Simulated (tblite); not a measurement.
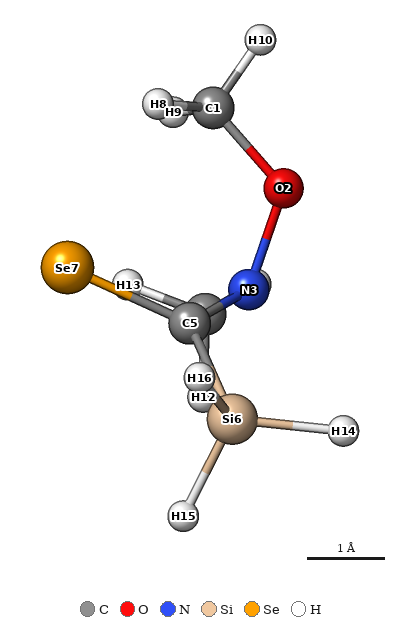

Figure 1. The structure as given in the input (ball-and-stick view, seen at an oblique angle; atoms are numbered from 1 in the order of the input). Bond lengths as drawn: C–H 1.09 to 1.10 Å, C–N 1.42 to 1.44 Å, C–O 1.41 Å, C–Se 1.77 Å, C–Si 1.91 Å, H–Si 1.46 to 1.47 Å and N–O 1.41 Å.

**C3H9NOSeSi: saddle-point search**

The run: saddle-point search of C3H9NOSeSi, SMILES CON(C)C([SiH3])=[Se]. Method and program: GFN2-xTB saddle search (eigenvector following) and harmonic vibrations, gas phase (tblite 0.8.0).

**Log**
```
step      E/eV     max force
  0    -620.63098   1.2954
  1    -620.75521   0.6870
  2    -620.80101   0.3390
  3    -620.81978   0.2795
  4    -620.82628   0.1838
  5    -620.82746   0.2057
  6    -620.83239   0.0810
  7    -620.83373   0.1489
  8    -620.83409   0.0223
  9    -620.83544   0.0379
 10    -620.83682   0.0426
 11    -620.83830   0.0257
 12    -620.83998   0.0643
 13    -620.83911   0.0129
 14    -620.84014   0.0220
 15    -620.84115   0.0297
 16    -620.84215   0.0169
 17    -620.84328   0.0401
 18    -620.84267   0.0088
 19    -620.84332   0.0146
 20    -620.84393   0.0189
 21    -620.84450   0.0110
 22    -620.84511   0.0244
 23    -620.84557   0.0391
 24    -620.84594   0.0342
 25    -620.84614   0.0157
 26    -620.84622   0.0064
 27    -620.84622   0.0017
lowest wavenumbers (cm-1): -95.4 76.2 77.7 121.0 137.1 167.3
```

**Trajectory as extended XYZ (Å, eV, eV/Å), 12 frames, from step=0 to step=27**
```
16
Properties=species:S:1:pos:R:3:forces:R:3 step=0 energy=-620.63098
C    -0.3453   -3.4428   -0.5028    0.2710  -0.0900  -0.0510
O     0.3243   -2.2031   -0.6133   -0.1780  -0.0300  -0.0760
N     0.0165   -1.1777    0.3059    0.4790   0.8730   0.1260
C     0.2776   -1.5175    1.6856    0.2910   0.1340  -0.0960
C    -1.2493   -0.5708    0.0940    0.2520  -0.6130   0.0350
Si   -1.5417    1.1910   -0.5909    0.5300  -0.0900  -0.0860
Se   -2.6447   -1.5869    0.4807   -1.2820   0.1210   0.1410
H    -1.4077   -3.3691   -0.7576   -0.0050  -0.1180  -0.1040
H    -0.2343   -3.8859    0.4910   -0.0220   0.0200  -0.0050
H     0.1555   -4.0751   -1.2339   -0.0140   0.0080  -0.0250
H     1.2608   -1.9833    1.7354   -0.0060  -0.0250   0.0110
H     0.3000   -0.5849    2.2478   -0.0180   0.0090   0.0140
H    -0.4733   -2.1815    2.1355   -0.0710  -0.0160  -0.0360
H    -0.3277    1.6930   -1.2420   -0.0540  -0.1210   0.0900
H    -1.8900    2.0425    0.5457   -0.0710  -0.0550   0.0410
H    -2.6269    1.0737   -1.5563   -0.1020  -0.0080   0.0220
16
Properties=species:S:1:pos:R:3:forces:R:3 step=2 energy=-620.80101
C    -0.2906   -3.4444   -0.4891    0.0590  -0.0050  -0.0110
O     0.2866   -2.1614   -0.6399   -0.0930  -0.0570   0.0120
N    -0.0516   -1.1437    0.2910    0.1350   0.1950   0.0270
C     0.2381   -1.4893    1.6638    0.0770   0.0380  -0.0210
C    -1.3466   -0.6228    0.0776    0.0170  -0.1210   0.0080
Si   -1.4929    1.1630   -0.5804    0.0810   0.0110  -0.0640
Se   -2.8113   -1.5725    0.4300   -0.3340   0.0390   0.0430
H    -1.3719   -3.4450   -0.6832    0.0810  -0.0340  -0.0210
H    -0.0964   -3.8749    0.4992   -0.0040   0.0390  -0.0600
H     0.2062   -4.0460   -1.2482   -0.0120   0.0220  -0.0030
H     1.2397   -1.9158    1.7041   -0.0170   0.0040   0.0020
H     0.2180   -0.5658    2.2405   -0.0040   0.0030   0.0000
H    -0.4878   -2.1925    2.0983   -0.0100   0.0120  -0.0020
H    -0.2647    1.5282   -1.2877   -0.0880  -0.0850   0.0710
H    -1.7042    2.0185    0.5970    0.0050  -0.0750  -0.0680
H    -2.6769    1.1860   -1.4483    0.1070   0.0140   0.0860
16
Properties=species:S:1:pos:R:3:forces:R:3 step=4 energy=-620.82628
C    -0.2687   -3.4441   -0.4970    0.0330   0.0030  -0.0230
O     0.2585   -2.1429   -0.6504   -0.0200   0.0480  -0.0030
N    -0.1119   -1.1367    0.2816    0.0430  -0.0160   0.0410
C     0.2172   -1.4562    1.6521    0.0290  -0.0100   0.0180
C    -1.4270   -0.6578    0.0850    0.0440   0.0290  -0.0120
Si   -1.4732    1.1345   -0.5664    0.0820   0.0230  -0.0890
Se   -2.8994   -1.5934    0.4495   -0.0690   0.0150   0.0110
H    -1.3522   -3.4758   -0.6516   -0.0360  -0.0270  -0.0170
H    -0.0246   -3.8778    0.4758    0.0130  -0.0060   0.0230
H     0.2173   -4.0191   -1.2829    0.0000   0.0120  -0.0010
H     1.2398   -1.8362    1.6800   -0.0790   0.0230  -0.0010
H     0.1630   -0.5259    2.2182    0.0030  -0.0450  -0.0070
H    -0.4704   -2.1880    2.1059    0.0380   0.0470  -0.0200
H    -0.2012    1.3810   -1.2523   -0.1640  -0.0430   0.0710
H    -1.6267    1.9979    0.6125    0.0050  -0.0510  -0.0470
H    -2.6469    1.2619   -1.4354    0.0790  -0.0020   0.0570
16
Properties=species:S:1:pos:R:3:forces:R:3 step=7 energy=-620.83373
C    -0.2100   -3.4467   -0.4824    0.0010   0.0090   0.0040
O     0.2418   -2.1181   -0.6484   -0.0060  -0.0060   0.0110
N    -0.1488   -1.1288    0.2930   -0.0030  -0.0030  -0.0090
C     0.1547   -1.4552    1.6662   -0.0150  -0.0060  -0.0510
C    -1.4603   -0.6561    0.0615    0.0010   0.0050   0.0090
Si   -1.4586    1.1411   -0.5659    0.0010   0.0960  -0.0200
Se   -2.9426   -1.6144    0.3177    0.0070   0.0020  -0.0080
H    -1.2976   -3.5370   -0.5811    0.0000  -0.0010  -0.0010
H     0.1093   -3.8750    0.4717    0.0010   0.0040   0.0020
H     0.2641   -3.9859   -1.2998    0.0030  -0.0030  -0.0050
H     1.1657   -1.8513    1.7120    0.0650  -0.0190  -0.0050
H     0.1081   -0.5303    2.2349   -0.0130   0.0720   0.0370
H    -0.5503   -2.1737    2.1050   -0.0440  -0.0460   0.0170
H    -0.3030    1.2787   -1.4542   -0.1120  -0.0080   0.0800
H    -1.3383    1.9905    0.6321    0.0000  -0.0840  -0.1230
H    -2.7406    1.3839   -1.2376    0.1130  -0.0110   0.0630
16
Properties=species:S:1:pos:R:3:forces:R:3 step=9 energy=-620.83544
C    -0.2141   -3.4449   -0.4833    0.0010   0.0010   0.0000
O     0.2413   -2.1176   -0.6480    0.0000   0.0000   0.0020
N    -0.1480   -1.1286    0.2940   -0.0020  -0.0010  -0.0010
C     0.1571   -1.4562    1.6663   -0.0020   0.0000  -0.0010
C    -1.4600   -0.6562    0.0644   -0.0010   0.0010   0.0010
Si   -1.4574    1.1392   -0.5684    0.0000   0.0240  -0.0020
Se   -2.9423   -1.6116    0.3292    0.0010   0.0000  -0.0030
H    -1.3021   -3.5322   -0.5816    0.0030   0.0000   0.0000
H     0.1047   -3.8749    0.4703    0.0010   0.0010  -0.0010
H     0.2579   -3.9849   -1.3017    0.0010   0.0020   0.0010
H     1.1781   -1.8316    1.7122    0.0000   0.0000   0.0010
H     0.0883   -0.5330    2.2400   -0.0030   0.0010   0.0010
H    -0.5357   -2.1926    2.0995   -0.0020  -0.0010   0.0000
H    -0.3007    1.2781   -1.4459   -0.0290  -0.0040   0.0120
H    -1.3432    1.9871    0.6236    0.0060  -0.0210  -0.0310
H    -2.7304    1.3816   -1.2457    0.0250  -0.0010   0.0190
16
Properties=species:S:1:pos:R:3:forces:R:3 step=12 energy=-620.83998
C    -0.1877   -3.4348   -0.4844    0.0020   0.0010  -0.0010
O     0.2550   -2.1014   -0.6347   -0.0010   0.0000   0.0030
N    -0.1611   -1.1227    0.3065   -0.0020  -0.0020  -0.0010
C     0.1233   -1.4559    1.6819   -0.0010   0.0000   0.0010
C    -1.4739   -0.6616    0.0569    0.0000   0.0010   0.0020
Si   -1.4510    1.1330   -0.5745    0.0060   0.0410  -0.0050
Se   -2.9518   -1.6316    0.2887    0.0030   0.0010  -0.0030
H    -1.2735   -3.5332   -0.5950    0.0020   0.0000  -0.0010
H     0.1255   -3.8679    0.4696    0.0010   0.0000   0.0000
H     0.2990   -3.9639   -1.3013    0.0010   0.0010   0.0010
H     1.1477   -1.8199    1.7438   -0.0030   0.0010   0.0020
H     0.0335   -0.5375    2.2605   -0.0020  -0.0020  -0.0010
H    -0.5688   -2.2032    2.0975    0.0000   0.0010  -0.0010
H    -0.3911    1.2127   -1.5759   -0.0470  -0.0030   0.0330
H    -1.1558    1.9662    0.5978   -0.0050  -0.0360  -0.0530
H    -2.7758    1.4434   -1.1129    0.0470  -0.0060   0.0240
16
Properties=species:S:1:pos:R:3:forces:R:3 step=14 energy=-620.84014
C    -0.1868   -3.4346   -0.4834    0.0010   0.0000   0.0000
O     0.2534   -2.1007   -0.6356    0.0000   0.0000   0.0020
N    -0.1615   -1.1224    0.3067   -0.0010   0.0000   0.0000
C     0.1226   -1.4573    1.6817   -0.0010   0.0000   0.0010
C    -1.4740   -0.6606    0.0572    0.0000   0.0000   0.0000
Si   -1.4506    1.1337   -0.5753    0.0020   0.0130  -0.0020
Se   -2.9524   -1.6295    0.2893    0.0010   0.0000  -0.0020
H    -1.2735   -3.5338   -0.5843    0.0020   0.0000  -0.0010
H     0.1355   -3.8690    0.4671    0.0000   0.0010  -0.0010
H     0.2929   -3.9620   -1.3055    0.0010   0.0010   0.0010
H     1.1471   -1.8209    1.7438   -0.0020   0.0010   0.0010
H     0.0319   -0.5398    2.2614   -0.0020  -0.0010   0.0000
H    -0.5693   -2.2055    2.0960   -0.0010   0.0000   0.0000
H    -0.3900    1.2142   -1.5728   -0.0180  -0.0030   0.0070
H    -1.1594    1.9665    0.5953    0.0040  -0.0120  -0.0180
H    -2.7722    1.4433   -1.1168    0.0130   0.0000   0.0110
16
Properties=species:S:1:pos:R:3:forces:R:3 step=17 energy=-620.84328
C    -0.1681   -3.4251   -0.4863    0.0010   0.0010  -0.0010
O     0.2667   -2.0877   -0.6230   -0.0010   0.0000   0.0020
N    -0.1696   -1.1180    0.3183   -0.0010  -0.0010   0.0000
C     0.0982   -1.4576    1.6955   -0.0010   0.0000   0.0000
C    -1.4825   -0.6646    0.0543    0.0010   0.0010   0.0010
Si   -1.4465    1.1280   -0.5802    0.0060   0.0250  -0.0040
Se   -2.9570   -1.6443    0.2627    0.0010   0.0010  -0.0020
H    -1.2518   -3.5304   -0.6098    0.0010   0.0000   0.0000
H     0.1374   -3.8621    0.4685    0.0010   0.0000   0.0000
H     0.3317   -3.9455   -1.3008    0.0010   0.0010   0.0000
H     1.1246   -1.8135    1.7700   -0.0020   0.0000   0.0010
H    -0.0079   -0.5439    2.2786   -0.0020  -0.0020   0.0000
H    -0.5935   -2.2133    2.0963    0.0000   0.0010  -0.0010
H    -0.4751    1.1658   -1.6692   -0.0290  -0.0010   0.0230
H    -1.0164    1.9445    0.5591   -0.0060  -0.0220  -0.0330
H    -2.7968    1.4894   -1.0093    0.0290  -0.0040   0.0130
16
Properties=species:S:1:pos:R:3:forces:R:3 step=19 energy=-620.84332
C    -0.1669   -3.4251   -0.4850    0.0010   0.0000   0.0000
O     0.2648   -2.0869   -0.6241    0.0000   0.0000   0.0010
N    -0.1702   -1.1177    0.3185   -0.0010   0.0000   0.0010
C     0.0971   -1.4592    1.6952   -0.0010   0.0000   0.0010
C    -1.4828   -0.6635    0.0542    0.0000   0.0000   0.0000
Si   -1.4459    1.1289   -0.5810    0.0020   0.0080  -0.0010
Se   -2.9579   -1.6422    0.2624    0.0000   0.0000  -0.0010
H    -1.2517   -3.5316   -0.5970    0.0020   0.0000  -0.0010
H     0.1496   -3.8633    0.4658    0.0000   0.0010  -0.0010
H     0.3247   -3.9435   -1.3058    0.0010   0.0010   0.0010
H     1.1237   -1.8142    1.7700   -0.0020   0.0000   0.0010
H    -0.0102   -0.5463    2.2795   -0.0020  -0.0010   0.0000
H    -0.5943   -2.2159    2.0944   -0.0010   0.0000   0.0000
H    -0.4730    1.1671   -1.6669   -0.0120  -0.0020   0.0040
H    -1.0192    1.9454    0.5577    0.0020  -0.0080  -0.0120
H    -2.7941    1.4897   -1.0132    0.0080   0.0000   0.0070
16
Properties=species:S:1:pos:R:3:forces:R:3 step=22 energy=-620.84511
C    -0.1506   -3.4173   -0.4858    0.0010   0.0000   0.0000
O     0.2739   -2.0757   -0.6143    0.0000   0.0000   0.0020
N    -0.1761   -1.1141    0.3289   -0.0010  -0.0010   0.0010
C     0.0765   -1.4623    1.7066   -0.0010   0.0000   0.0000
C    -1.4881   -0.6645    0.0527    0.0000   0.0000   0.0000
Si   -1.4420    1.1258   -0.5863    0.0040   0.0150  -0.0040
Se   -2.9611   -1.6500    0.2409    0.0010   0.0000  -0.0010
H    -1.2342   -3.5293   -0.6041    0.0010   0.0000  -0.0010
H     0.1636   -3.8594    0.4638    0.0000   0.0010  -0.0010
H     0.3483   -3.9276   -1.3073    0.0010   0.0010   0.0010
H     1.1045   -1.8111    1.7923   -0.0020   0.0000   0.0010
H    -0.0442   -0.5538    2.2952   -0.0010  -0.0010  -0.0010
H    -0.6149   -2.2259    2.0925    0.0000   0.0010   0.0000
H    -0.5463    1.1328   -1.7386   -0.0170   0.0000   0.0150
H    -0.9105    1.9274    0.5184   -0.0050  -0.0130  -0.0200
H    -2.8051    1.5263   -0.9301    0.0180  -0.0030   0.0070
16
Properties=species:S:1:pos:R:3:forces:R:3 step=24 energy=-620.84594
C    -0.1389   -3.4111   -0.4877    0.0010   0.0010   0.0000
O     0.2839   -2.0679   -0.6045    0.0000   0.0000   0.0020
N    -0.1790   -1.1118    0.3378   -0.0010  -0.0020   0.0010
C     0.0617   -1.4642    1.7167   -0.0010   0.0000   0.0000
C    -1.4901   -0.6655    0.0521    0.0010   0.0000   0.0000
Si   -1.4398    1.1233   -0.5901    0.0060   0.0220  -0.0060
Se   -2.9612   -1.6568    0.2232    0.0020   0.0010  -0.0010
H    -1.2200   -3.5255   -0.6241   -0.0010   0.0000   0.0000
H     0.1609   -3.8559    0.4653    0.0000   0.0000   0.0010
H     0.3748   -3.9170   -1.3026    0.0010   0.0000   0.0000
H     1.0899   -1.8099    1.8112   -0.0020   0.0000   0.0000
H    -0.0681   -0.5584    2.3076    0.0000  -0.0020  -0.0020
H    -0.6310   -2.2315    2.0929    0.0010   0.0010  -0.0010
H    -0.6146    1.1080   -1.7951   -0.0210   0.0010   0.0270
H    -0.8238    1.9115    0.4797   -0.0130  -0.0180  -0.0260
H    -2.8112    1.5543   -0.8578    0.0260  -0.0060   0.0050
16
Properties=species:S:1:pos:R:3:forces:R:3 step=27 energy=-620.84622
C    -0.1300   -3.4061   -0.4888    0.0000   0.0000   0.0000
O     0.2925   -2.0622   -0.5968    0.0000   0.0000   0.0000
N    -0.1794   -1.1103    0.3452    0.0000   0.0000   0.0000
C     0.0507   -1.4674    1.7247    0.0000   0.0000   0.0000
C    -1.4893   -0.6654    0.0516    0.0000   0.0000   0.0000
Si   -1.4384    1.1222   -0.5941    0.0000   0.0010   0.0000
Se   -2.9598   -1.6593    0.2122    0.0000   0.0000   0.0000
H    -1.2096   -3.5213   -0.6370    0.0000   0.0000   0.0000
H     0.1602   -3.8537    0.4658    0.0000   0.0000   0.0000
H     0.3929   -3.9089   -1.2999    0.0000   0.0000   0.0000
H     1.0784   -1.8124    1.8262    0.0000   0.0000   0.0000
H    -0.0848   -0.5638    2.3176    0.0000   0.0000   0.0000
H    -0.6442   -2.2366    2.0926    0.0000   0.0000   0.0000
H    -0.6690    1.0936   -1.8336   -0.0010   0.0000   0.0010
H    -0.7648    1.9002    0.4451   -0.0010  -0.0010  -0.0010
H    -2.8117    1.5731   -0.8061    0.0010   0.0000   0.0000
```

This output came from the following input.

**Input**
```
{"job": {"xc": "GFN2-xTB", "basis": "xTB", "kind": "saddle"}, "charge": 0, "multiplicity": 1}
C     -0.345313    -3.442823    -0.502844
O      0.324260    -2.203061    -0.613308
N      0.016530    -1.177668     0.305894
C      0.277624    -1.517464     1.685593
C     -1.249274    -0.570762     0.094011
Si    -1.541722     1.191035    -0.590911
Se    -2.644722    -1.586869     0.480728
H     -1.407668    -3.369120    -0.757629
H     -0.234341    -3.885940     0.491035
H      0.155474    -4.075128    -1.233945
H      1.260801    -1.983335     1.735423
H      0.299971    -0.584891     2.247774
H     -0.473344    -2.181507     2.135500
H     -0.327677     1.693008    -1.242033
H     -1.890028     2.042476     0.545689
H     -2.626930     1.073659    -1.556271
```

The first line tells a small driver script what to run in tblite; the rest is the geometry in Å.

Launched with:
```bash
OMP_NUM_THREADS=1 python <driver script> task.json out
```

**Key numbers**

- outcome: converged
- total energy: −620.8462 eV
- point group: C1
- hardware: 1 CPU thread, shared host
- wall time: 16 s
- peak memory: 0.2 GiB

Hardware: one thread of Intel Xeon Platinum 8259CL. The machine was shared with other jobs.
